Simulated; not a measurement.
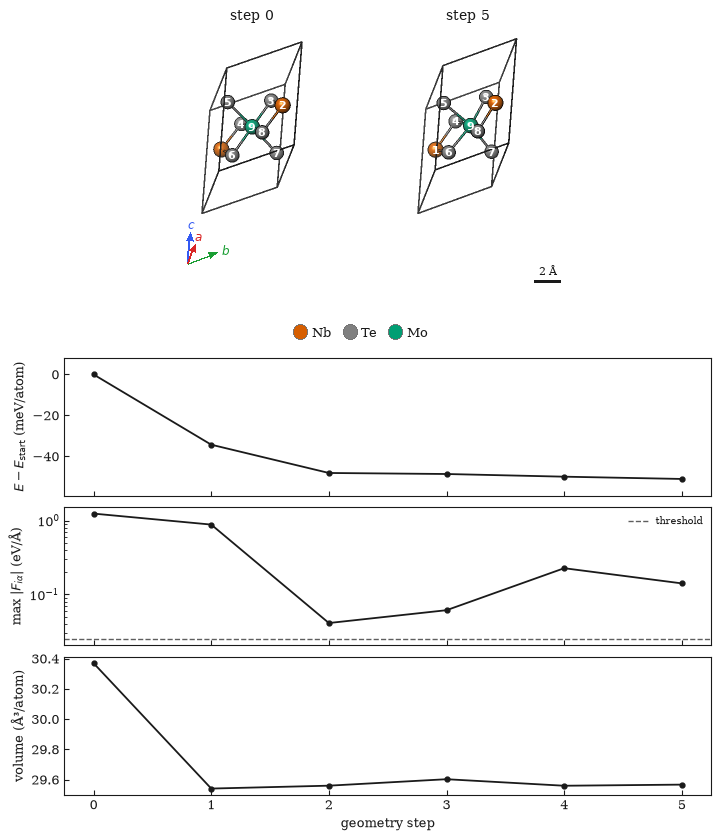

First and last geometry of a relaxation of solid Nb2Te6Mo (a generated structure, set up in P1) (coarse preliminary run), with the history of the run. Style: ball-and-stick. Shown: the cell of the calculation, reduced to other axes, from a free direction. Lengths and directions refer to the drawn axes.

The calculation used an electronic-structure code, DFT PBE, scalar-relativistic, plane waves, PAW. (plane-wave cutoff 420 eV; k-point mesh 6 × 6 × 6; occupations gaussian; smearing width 0.2 eV; no spin polarisation; cell and atoms relaxed; force threshold 0.025 eV/Å; at most 60 steps)

**What do the curves and the structures tell?**

The run was cut off at its time limit before the relaxation converged, so the last structure is only a point on the way. The largest moves relative to the cell, 0.25 Å, are those of Te5 and Mo9. Mo9 goes roughly along [−1 3 −1]. Largest moves by element: Mo 0.25 Å, Te 0.25 Å, Nb 0.18 Å. Cell: a 6.221 → 6.240 Å (+0.3 %), b 6.407 → 6.309 Å (−1.5 %), c 8.517 → 8.594 Å (+0.9 %), α 68.9° → 68.3°, β 69.9° → 68.2°, γ 62.0° → 60.6°. Volume −2.6 %. Near-neighbour distances that change, for instance: Te4–Te5 3.828 → 3.466 Å, Te7–Mo9 2.893 → 2.707 Å, Nb1–Te7 2.949 → 2.782 Å, Nb1–Te4 2.707 → 2.856 Å. Among the angles between lasting bonds that change: Nb1–Te3–Mo9 86.8° → 73.2°, Te3–Mo9–Te7 98.3° → 109.5°, Te4–Mo9–Te5 85.9° → 75.6°. The space group stays P1 (No. 1). Over 5 geometry steps the energy falls by 51.0 meV per atom. Largest force component: 1.2 eV/Å at the start, 0.14 eV/Å at the end. The pressure goes from −1.07 to 0.21 GPa.

| step | E − E(0), meV/atom | largest force component, eV/Å | pressure, GPa | volume, Å³/atom |
| --- | --- | --- | --- | --- |
| 0 | 0.00 | 1.2411 | -1.07 | 30.370 |
| 1 | -34.26 | 0.8813 | -0.01 | 29.541 |
| 2 | -48.06 | 0.0411 | -0.02 | 29.561 |
| 3 | -48.56 | 0.0613 | 0.01 | 29.603 |
| 4 | -49.87 | 0.2266 | 0.29 | 29.560 |
| 5 | -50.98 | 0.1412 | 0.21 | 29.568 |

Limits of the set-up: layers or molecules are held without a dispersion correction, so their spacing is unreliable.

Timing: the PBE cell relaxation behind this (9 atoms in its input) was stopped at its time limit after 9.7 min of wall time on 4 threads of Arm Neoverse V1, with a peak memory of 1.9 GiB. Command: `dft run input.yaml --threads 4 --pin off --max-ram 8192MiB --backend cpu --events-out ev --progress --plain --runs-dir out`. The host was shared with other jobs. The program was a development build.
